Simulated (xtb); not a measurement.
**Geometry relaxation of AlSiPNH$_{4}$F (part 1 of 4)**

AlSiPNH$_{4}$F, computed with GFN0-xTB (xtb 6.7.1).

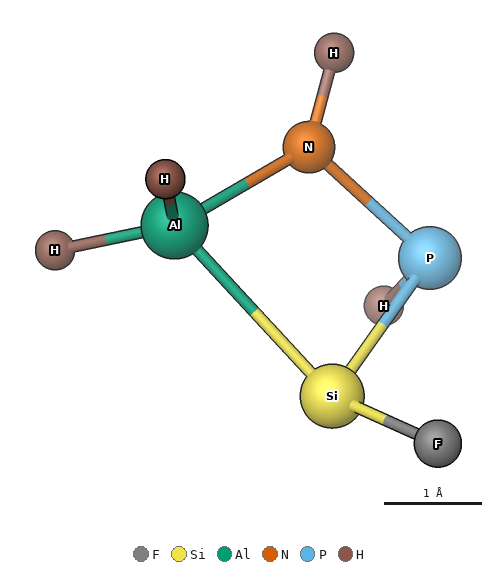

The structure as given in the input (ball-and-stick view, seen at a tilt). Sticks mark near contacts.

### Input (coord)
```
$coord angs
     0.9580280    -2.6628810     0.5250730  F
     0.6772000    -1.1168360     0.9030570  Si
     0.9154140     0.8317200    -0.4913230  Al
    -0.8957510     0.4537620    -0.5939990  N
    -1.4131540    -0.7970230     0.5515240  P
     1.2897920     2.0431420     0.2611600  H
     1.6664520     0.4777410    -1.7872420  H
    -1.6498520     0.7329130    -1.2329060  H
    -1.6879380    -0.0798980     1.7586470  H
$end
```

### File xtb.inp
```
$fix
   atoms: 2,3
$end
```

Run as:
```bash
xtb coord --gfn 0 -I xtb.inp -c 0 --wbo -o vtight > out.txt 2> xtb.err
```

### What the program printed
```
* xtb version 6.7.1
   ID    Z sym.   atoms
    1    9 F      1
    2   14 Si     2
    3   13 Al     3
    4    7 N      4
    5   15 P      5
    6    1 H      6-9

           -------------------------------------------------
          |                Calculation Setup                |
           -------------------------------------------------

          program call               : xtb coord --gfn 0 -I xtb.inp -c 0 --wbo -o vtight
          coordinate file            : coord
          omp threads                :                     1

molecular fragmentation (1/2 indicates fragments):
111111212
# atoms in fragment 1/2:     7     2
 fragment masses (1/2) :      121.06        2.02
CMA distance (Bohr)    :   1.627
constraining FC (au)   :  0.0500

           -------------------------------------------------
          |                 G F N 0 - x T B                 |
           -------------------------------------------------

      * Hamiltonian:
        H0-scaling (s, p, d)           2.000000    2.486800    2.270000
        zeta-weighting                 1.000000
      * Dispersion:
        s8                             2.850000
        a1                             0.800000
        a2                             4.600000
        s9                             0.000000
      * Repulsion:
        kExp                           1.500000
        rExp                           1.000000
      * Coulomb:
        alpha                          0.000000
        third order                    atomic
        anisotropic                    false
      * Polar bond correction:
        rad-shift                      0.053700
        strength                      -0.012900
        en-exp                         3.484700
        en-scale                       0.509700

          ...................................................
          :                      SETUP                      :
          :.................................................:
          :  # basis functions                  46          :
          :  # atomic orbitals                  43          :
          :  # shells                           21          :
          :  # electrons                        28          :
          :  electronic temp.          300.0000000     K    :
          :  accuracy                    1.0000000          :
          :  -> integral cutoff          0.2500000E+02      :
          :  -> integral neglect         0.1000000E-07      :
          ...................................................
  Checking positiv definite overlap ...  done.

         #    Occupation            Energy/Eh            Energy/eV
      -------------------------------------------------------------
         1        2.0000           -0.8232836             -22.4027
       ...           ...                  ...                  ...
         8        2.0000           -0.4967527             -13.5173
         9        2.0000           -0.4592081             -12.4957
        10        2.0000           -0.4457487             -12.1294
        11        2.0000           -0.4452937             -12.1171
        12        2.0000           -0.4381577             -11.9229
        13        2.0000           -0.4252578             -11.5719
        14        2.0000           -0.3686382             -10.0312 (HOMO)
        15                         -0.3111219              -8.4661 (LUMO)
        16                         -0.2698974              -7.3443
        17                         -0.2274957              -6.1905
        18                         -0.2106222              -5.7313
        19                         -0.1824115              -4.9637
       ...                                ...                  ...
        43                          2.6497275              72.1028
      -------------------------------------------------------------
                  HL-Gap            0.0575163 Eh            1.5651 eV
             Fermi-level            0.0000000 Eh            0.0000 eV

 EHT (total)                   0 d,  0 h,  0 min,  0.002 sec
 EHT setup                      ...        0 min,  0.000 sec (  1.614%)
 Coordination number            ...        0 min,  0.000 sec (  0.647%)
 EEQ model density              ...        0 min,  0.000 sec (  0.765%)
 D4 Dispersion                  ...        0 min,  0.000 sec (  2.792%)
 Integral evaluation            ...        0 min,  0.001 sec ( 28.924%)
 Cholesky factorization         ...        0 min,  0.000 sec (  1.679%)
 Zeroth order Hamiltonian       ...        0 min,  0.000 sec ( 14.577%)
 Gradient calculation           ...        0 min,  0.001 sec ( 44.755%)

         :::::::::::::::::::::::::::::::::::::::::::::::::::::
         ::                     SUMMARY                     ::
         :::::::::::::::::::::::::::::::::::::::::::::::::::::
         :: total energy             -14.631225768919 Eh    ::
         :: gradient norm              0.067732491817 Eh/a0 ::
         :: HOMO-LUMO gap              1.565098329265 eV    ::
         ::.................................................::
         :: H0 energy                -14.581408252046 Eh    ::
         :: repulsion energy           0.106300870303 Eh    ::
         :: electrostat energy        -0.153283564456 Eh    ::
         :: -> Gsolv                   0.000000000000 Eh    ::
         ::    -> Gsasa                0.000000000000 Eh    ::
         ::    -> Gshift               0.000000000000 Eh    ::
         :: dispersion energy         -0.002834822719 Eh    ::
         :: short-range corr.         -0.000000000000 Eh    ::
         :: add. restraining           0.000000000000 Eh    ::
         :: total charge              -0.000000000000 e     ::
         :::::::::::::::::::::::::::::::::::::::::::::::::::::

      -----------------------------------------------------------
     |                   =====================                   |
     |                        A N C O P T                        |
     |                   =====================                   |
     |               Approximate Normal Coordinate               |
     |                Rational Function Optimizer                |
      -----------------------------------------------------------

          ...................................................
          :                      SETUP                      :
          :.................................................:
          :   optimization level         verytight          :
          :   max. optcycles                   200          :
          :   ANC micro-cycles                  20          :
          :   degrees of freedom                18          :
          :.................................................:
          :   RF solver                   davidson          :
          :   write xtbopt.log                true          :
          :   linear?                        false          :
          :   energy convergence         0.1000000E-06 Eh   :
          :   grad. convergence          0.2000000E-03 Eh/α :
          :   maximum RF displ.          1.0000000          :
          :   Hlow (freq-cutoff)         0.1000000E-01      :
          :   Hmax (freq-cutoff)         5.0000000          :
          :   S6 in model hess.         20.0000000          :
          ...................................................

generating ANC from exact Hessian ...
Using Lindh-Hessian (1995)
 Shifting diagonal of input Hessian by    8.3220834208712346E-003
 Lowest  eigenvalues of input Hessian
    0.000000   -0.000000   -0.000000    0.000000    0.000000    0.000000
    0.000000    0.000000    0.000000    0.010000    0.010695    0.011885
    0.014317    0.015298    0.016196    0.022303    0.030458    0.058478
 Highest eigenvalues
    0.232118    0.248064    0.570223    0.694120    1.005551    1.233354

........................................................................
.............................. CYCLE    1 ..............................
........................................................................
     Diagonalization            ...        0 min,  0.000 sec
 * total energy  :   -14.6312258 Eh     change        0.0000000E+00 Eh
   gradient norm :     0.0507079 Eh/α   predicted     0.0000000E+00 (   0.00%)
   displ. norm   :     0.4549613 α      lambda       -0.1746863E-01
   maximum displ.:     0.2756822 α      in ANC's #11, #2, #4, ...

........................................................................
.............................. CYCLE    2 ..............................
........................................................................
     Diagonalization            ...        0 min,  0.000 sec
 * total energy  :   -14.6410264 Eh     change       -0.9800678E-02 Eh
   gradient norm :     0.0191064 Eh/α   predicted    -0.1054223E-01 (   7.57%)
   displ. norm   :     0.5096139 α      lambda       -0.4971868E-02
   maximum displ.:     0.3877550 α      in ANC's #2, #6, #3, ...

........................................................................
.............................. CYCLE    3 ..............................
........................................................................
     Diagonalization            ...        0 min,  0.000 sec
 * total energy  :   -14.6446719 Eh     change       -0.3645432E-02 Eh
   gradient norm :     0.0115319 Eh/α   predicted    -0.3131556E-02 ( -14.10%)
   displ. norm   :     0.4215375 α      lambda       -0.2163358E-02
   maximum displ.:     0.3578398 α      in ANC's #2, #6, #5, ...

........................................................................
.............................. CYCLE    4 ..............................
........................................................................
     Diagonalization            ...        0 min,  0.000 sec
 * total energy  :   -14.6460301 Eh     change       -0.1358218E-02 Eh
   gradient norm :     0.0142194 Eh/α   predicted    -0.1273882E-02 (  -6.21%)
   displ. norm   :     0.1708256 α      lambda       -0.5996600E-03
   maximum displ.:     0.1343651 α      in ANC's #2, #6, #5, ...

........................................................................
.............................. CYCLE    5 ..............................
........................................................................
     Diagonalization            ...        0 min,  0.000 sec
 * total energy  :   -14.6464994 Eh     change       -0.4692935E-03 Eh
   gradient norm :     0.0143839 Eh/α   predicted    -0.3085798E-03 ( -34.25%)
   displ. norm   :     0.2196662 α      lambda       -0.9776133E-03
   maximum displ.:     0.1663653 α      in ANC's #2, #5, #16, ...

........................................................................
.............................. CYCLE    6 ..............................
........................................................................
     Diagonalization            ...        0 min,  0.000 sec
 * total energy  :   -14.6472025 Eh     change       -0.7031004E-03 Eh
   gradient norm :     0.0119126 Eh/α   predicted    -0.5123931E-03 ( -27.12%)
   displ. norm   :     0.2211529 α      lambda       -0.7705328E-03
   maximum displ.:     0.1827617 α      in ANC's #2, #16, #1, ...

........................................................................
.............................. CYCLE    7 ..............................
........................................................................
     Diagonalization            ...        0 min,  0.000 sec
 * total energy  :   -14.6477835 Eh     change       -0.5809834E-03 Eh
   gradient norm :     0.0103480 Eh/α   predicted    -0.4041078E-03 ( -30.44%)
   displ. norm   :     0.2530023 α      lambda       -0.7236685E-03
   maximum displ.:     0.2171763 α      in ANC's #2, #16, #3, ...

........................................................................
.............................. CYCLE    8 ..............................
........................................................................
     Diagonalization            ...        0 min,  0.000 sec
 * total energy  :   -14.6483154 Eh     change       -0.5318836E-03 Eh
   gradient norm :     0.0086322 Eh/α   predicted    -0.3849964E-03 ( -27.62%)
   displ. norm   :     0.2784787 α      lambda       -0.5132282E-03
   maximum displ.:     0.2323526 α      in ANC's #2, #16, #3, ...

........................................................................
.............................. CYCLE    9 ..............................
........................................................................
     Diagonalization            ...        0 min,  0.000 sec
 * total energy  :   -14.6486607 Eh     change       -0.3453119E-03 Eh
   gradient norm :     0.0065878 Eh/α   predicted    -0.2765126E-03 ( -19.92%)
   displ. norm   :     0.2102641 α      lambda       -0.3990406E-03
   maximum displ.:     0.1353960 α      in ANC's #2, #16, #1, ...

........................................................................
.............................. CYCLE   10 ..............................
........................................................................
     Diagonalization            ...        0 min,  0.000 sec
 * total energy  :   -14.6487614 Eh     change       -0.1007338E-03 Eh
   gradient norm :     0.0106986 Eh/α   predicted    -0.2083424E-03 ( 106.82%)
   displ. norm   :     0.1238353 α      lambda       -0.2274889E-03
   maximum displ.:     0.1007390 α      in ANC's #2, #3, #5, ...

........................................................................
.............................. CYCLE   11 ..............................
........................................................................
     Diagonalization            ...        0 min,  0.000 sec
 * total energy  :   -14.6488670 Eh     change       -0.1056363E-03 Eh
   gradient norm :     0.0025978 Eh/α   predicted    -0.1154887E-03 (   9.33%)
   displ. norm   :     0.0694346 α      lambda       -0.6092117E-04
   maximum displ.:     0.0613955 α      in ANC's #2, #8, #16, ...
```

The xtb run behind this (9 atoms in its input) needed 0.09 s of wall time on one thread of Arm Neoverse V2. The host was shared with other jobs, which can slow a run.
